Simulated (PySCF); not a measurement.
# C₇H₆F₂O: a tour of settings, part 2 of 2

PySCF 2.14.0. Atoms count from 0. Earlier steps stand in the parts before.

### 4 NMR shieldings: PBE0/pcSseg-1

Job settings and geometry (Å):

```
{"job": {"kind": "nmr", "xc": "PBE0", "basis": "pcSseg-1", "pop": true}, "charge": 0, "multiplicity": 1}
O     -1.969966    -2.119648     0.498596
C     -1.274951    -0.987250     0.233411
C     -1.987918     0.174823    -0.051754
C     -1.311969     1.345743    -0.330098
C      0.072676     1.381992    -0.321595
C      0.781764     0.225217    -0.034182
C      2.288111     0.259483     0.000778
F      2.792759     1.092160    -0.942868
F      2.827213    -0.960722    -0.246119
C      0.114510    -0.958302     0.243221
H     -1.364289    -2.853735     0.660104
H     -3.065153     0.132960    -0.051557
H     -1.867890     2.241984    -0.557676
H      0.600225     2.295575    -0.545309
H      2.681741     0.596480     0.976752
H      0.675539    -1.857815     0.456886
```

Level: GIAO PBE0/pcSseg-1 NMR shielding, non-relativistic, gas phase.

What it wrote:

```text
coarse grid: 14584 points
cycle   1  E = -544.4104772070  dE =  1.870e+00  |g| = 8.653e-01  |ddm| = 3.989e+00
cycle   2  E = -544.2976840216  dE =  1.128e-01  |g| = 1.217e+00  |ddm| = 1.711e+00
cycle   3  E = -544.5409152284  dE = -2.432e-01  |g| = 1.164e-01  |ddm| = 1.076e+00
cycle   4  E = -544.5434206040  dE = -2.505e-03  |g| = 5.775e-02  |ddm| = 1.722e-01
cycle   5  E = -544.5442324822  dE = -8.119e-04  |g| = 1.552e-02  |ddm| = 6.768e-02
cycle   6  E = -544.5442893986  dE = -5.692e-05  |g| = 4.468e-03  |ddm| = 1.899e-02
cycle   7  E = -544.5442943368  dE = -4.938e-06  |g| = 1.114e-03  |ddm| = 5.153e-03
final grid: 145104 points
cycle   8  E = -544.6260923134  dE = -4.714e-05  |g| = 1.010e-02  |ddm| = 5.083e-02
cycle   9  E = -544.6260707452  dE =  2.157e-05  |g| = 1.495e-02  |ddm| = 2.301e-02
cycle  10  E = -544.6261133118  dE = -4.257e-05  |g| = 1.235e-03  |ddm| = 1.373e-02
cycle  11  E = -544.6261136190  dE = -3.072e-07  |g| = 3.137e-04  |ddm| = 1.453e-03
cycle  12  E = -544.6261136350  dE = -1.597e-08  |g| = 1.684e-04  |ddm| = 4.594e-04
cycle  13  E = -544.6261136423  dE = -7.340e-09  |g| = 3.864e-05  |ddm| = 2.001e-04
cycle  14  E = -544.6261136426  dE = -3.272e-10  |g| = 1.338e-05  |ddm| = 4.502e-05
converged SCF energy = -544.6261136426

GIAO shielding tensors (ppm)
atom      isotropic    diamagn.    paramagn.     s11        s22        s33       span
  0 O      208.389     387.261    -178.872    158.523    219.171    247.474     88.951
  1 C       23.081     256.327    -233.245    -66.809     13.797    122.256    189.064
  2 C       65.742     252.800    -187.059    -19.813     47.877    169.161    188.974
  3 C       50.781     254.528    -203.747    -58.108     33.556    176.897    235.005
  4 C       65.135     249.950    -184.815    -35.542     47.964    182.985    218.527
  5 C       43.115     265.541    -222.426    -48.644     23.167    154.822    203.465
  6 C       66.110     234.731    -168.621     43.375     64.959     89.998     46.624
  7 F      310.597     471.354    -160.758    205.735    351.011    375.045    169.310
  8 F      317.966     473.038    -155.072    218.900    354.877    380.122    161.222
  9 C       72.556     254.291    -181.735     -8.979     64.074    162.573    171.553
 10 H       27.214      32.019      -4.805     19.288     26.395     35.957     16.669
 11 H       24.454      29.711      -5.258     20.787     25.039     27.535      6.748
 12 H       24.021      30.129      -6.108     20.620     24.805     26.637      6.017
 13 H       24.422      31.726      -7.303     20.370     24.122     28.774      8.404
 14 H       24.690      26.652      -1.962     22.217     24.072     27.781      5.564
 15 H       24.794      33.503      -8.709     20.285     23.883     30.214      9.929
```

Run time: 1.8 min. Hardware: 1 thread, shared host.

The references, computed at this level on geometries of the same kind, shield at (ppm): ¹H TMS 31.72, ¹³C TMS 186.9, ¹⁹F CFCl3 170.9, ¹⁷O H2O 336.1. Their shielding less the atom's gives the shift. The references are single molecules in the gas phase, so shifts against H2O, NH3, PH3, H3PO4 or CFCl3 are not on the usual liquid scales and can be off by tens of ppm. Atoms listed in one row are averaged.

| atoms | environment | σ (ppm) | δ (ppm) | δ scaled to CDCl3 |
| --- | --- | --- | --- | --- |
| C1 | aromatic carbon bearing oxygen | 23.1 | 163.8 | 158.0 |
| C5 | substituted aromatic carbon | 43.1 | 143.8 | 138.4 |
| C3 | aromatic CH | 50.8 | 136.1 | 131.0 |
| C4 | aromatic CH | 65.1 | 121.8 | 117.0 |
| C2 | aromatic CH | 65.7 | 121.2 | 116.4 |
| C6 | sp3 CH bonded to 2 F, on an aromatic ring | 66.1 | 120.8 | 116.0 |
| C9 | aromatic CH | 72.6 | 114.4 | 109.7 |
| H12 | hydrogen on an aromatic CH | 24.02 | 7.70 | 7.36 |
| H13 | hydrogen on an aromatic CH | 24.42 | 7.29 | 6.98 |
| H11 | hydrogen on an aromatic CH | 24.45 | 7.26 | 6.95 |
| H14 | hydrogen on an sp3 CH bonded to 2 F, on an aromatic ring | 24.69 | 7.03 | 6.73 |
| H15 | hydrogen on an aromatic CH | 24.79 | 6.92 | 6.63 |
| H10 | hydrogen on a phenol-type oxygen | 27.21 | 4.50 | – |
| O0 | phenol-type oxygen | 208.4 | 127.7 | – |
| F7, F8 | fluorine of a CF2 group | 314.3 | -143.3 | – |

The scaled column applies a straight-line fit of computed shieldings to shifts measured in CDCl3, and one for carbons that bear F (root-mean-square error 0.16 ppm for H, 1.9 ppm for C).

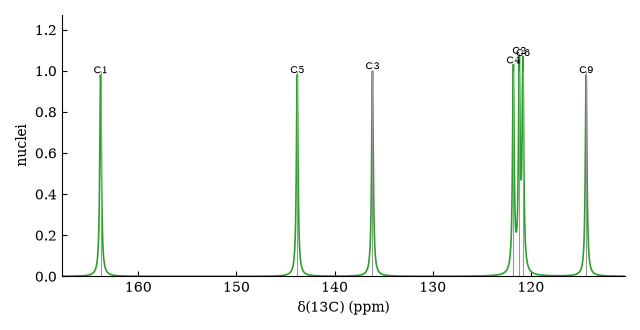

¹³C lines at the computed shifts, without couplings. Lines are broadened to a width of 0.20 ppm (Lorentzian).

The run also stored atomic charges by several schemes (e):

| atoms | Mulliken | IAO | Hirshfeld | ESP fit |
| --- | --- | --- | --- | --- |
| O0 | -0.38 | -0.47 | -0.18 | -0.61 |
| C1 | 0.19 | 0.22 | 0.08 | 0.58 |
| C2 | -0.08 | -0.19 | -0.06 | -0.42 |
| C3 | -0.06 | -0.14 | -0.04 | -0.03 |
| C4 | 0.01 | -0.18 | -0.07 | -0.36 |
| C5 | -0.46 | -0.03 | -0.02 | 0.25 |
| C6 | 0.69 | 0.45 | 0.15 | 0.33 |
| F7, F8 | -0.30 | -0.30 | -0.10 | -0.21 |
| C9 | -0.02 | -0.22 | -0.08 | -0.56 |

Mulliken charges:

O0 -0.38; C1 0.19; C2 -0.08; C3 -0.06; C4 0.01; C5 -0.46; C6 0.69; F7 -0.30; F8 -0.30; C9 -0.02; H10 0.24; H11 0.10; H12 0.10; H13 0.08; H14 0.11; H15 0.09

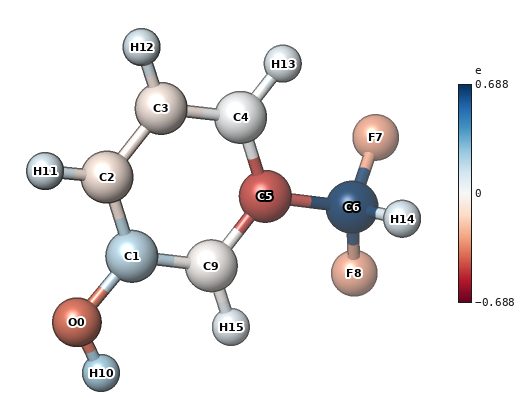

Mulliken charges, as colours on the atoms.

Mayer bond orders: O0–C1 1.06, C1–C2 1.39, C2–C3 1.46, C3–C4 1.42, C4–C5 1.41, C5–C6 0.99, C6–F7 0.97, C6–F8 0.96, C5–C9 1.39, C9–C1 1.36.

Ring of atoms C1, C2, C3, C4, C5, C9: NICS(0) -9.7, NICS(1) -11.1, NICS(1)zz -26.8 ppm (means of both faces).

### 5 Indirect couplings: PBE0/6-31G

The job, as its differences from that of step 4:

```diff
@@ -1,2 +1,2 @@
-{"job": {"kind": "nmr", "xc": "PBE0", "basis": "pcSseg-1", "pop": true}, "charge": 0, "multiplicity": 1}
+{"job": {"kind": "j", "xc": "PBE0", "basis": "6-31G", "scf": {"max_cycle": 86}}, "charge": 0, "multiplicity": 3}
 O     -1.969966    -2.119648     0.498596
```

Method: PBE0/6-31G.

What it wrote:

```text
NotImplementedError: this response code serves closed shells only; the SCF ended at -544.38160038 Eh with <S^2> = 2.0474
```

Run time: 56 s. Hardware: 1 thread, shared host.

Why it failed: The input makes an open shell, and this response code serves closed shells alone. The remedy is to restore the closed-shell charge and spin, or use an unrestricted response code.

### 6 Indirect couplings: BP86/6-31G*

The job, as its differences from that of step 5:

```diff
@@ -1,2 +1,2 @@
-{"job": {"kind": "j", "xc": "PBE0", "basis": "6-31G", "scf": {"max_cycle": 86}}, "charge": 0, "multiplicity": 3}
+{"job": {"kind": "j", "xc": "BP86", "basis": "6-31G*", "scf": {"max_cycle": 2}}, "charge": 0, "multiplicity": 1}
 O     -1.969966    -2.119648     0.498596
```

With the program's defaults for keys left out, this is: BP86/6-31G* indirect spin-spin coupling, non-relativistic, gas phase.

What it wrote:

```text
final grid: 145104 points
cycle   1  E = -545.0422336631  dE =  1.599e+00  |g| = 9.939e-01  |ddm| = 4.313e+00
cycle   2  E = -544.6585081805  dE =  3.837e-01  |g| = 1.767e+00  |ddm| = 2.538e+00
SCF not converged, last energy = -544.6585081805
```

Run time: 18 s. Hardware: 1 thread, shared host.

**What went wrong.** The cap of 2 cycles ended the SCF at a gradient of 1.8e+00. The remedy is to raise the cap. Numbers printed on the way are no properties of the molecule.

### 7 What came out

What follows sums up all 2 parts.

| quantity | value |
| --- | --- |
| lowest singlet (PBE0/def2-SVPD) | 5.10 eV (243 nm), f = 0.043 |
| surface potential, least and greatest | -0.95 V and 2.46 V |
| largest coupling of the table (B97-D/STO-3G) | ¹J(C,F) C6–F7, -243.1 Hz |
| ¹³C shifts against TMS (PBE0/pcSseg-1) | 163.8, 143.8, 136.1, 121.8, 121.2, 120.8, 114.4 ppm |
| ¹H shifts against TMS (PBE0/pcSseg-1) | 7.70, 7.29, 7.26, 7.03, 6.92, 4.50 ppm |
| ¹⁷O shifts against H2O (PBE0/pcSseg-1) | 127.7 ppm |
| ¹⁹F shifts against CFCl3 (PBE0/pcSseg-1, means over atoms taken as alike) | -143.3 ppm |
| property runs in this session | 5, of which 2 failed and 1 gave unsound results |

What this shows: Single values in the summary come from the first run of each kind that ended normally (PBE0/def2-SVPD; B97-D/STO-3G; PBE0/pcSseg-1), which need not be the best level. A minimal basis gives no usable values, so read them as a test of settings alone. The first singlet state (HOMO→LUMO 0.81, HOMO−1→LUMO+1 0.16) lies at 5.10 eV and is weak. At PBE0/def2-SVPD, counted by nearest atom on the grid, the HOMO lies on C1, C4 about 20 % each; O0 18 %, the LUMO on C2, C5 about 20 % each; C3, C9 about 14 % each. Of the pairs tabulated at B97-D/STO-3G, C6–F7 (mean over like pairs) couples most strongly (-243.1 Hz; Fermi contact -223.4 Hz). Couplings across rotatable bonds belong to this one conformer; where others are populated, the observed values are averages. Density functionals describe couplings to fluorine poorly, F–F couplings above all, so those rows are rough. At PBE0/pcSseg-1: The largest span, 235 ppm, is at C3, where the paramagnetic term is -204 ppm. NICS(1)zz of -27 ppm above the planar ring from C1 marks a diatropic (aromatic) ring current. Couplings from bases without tight functions are rough.
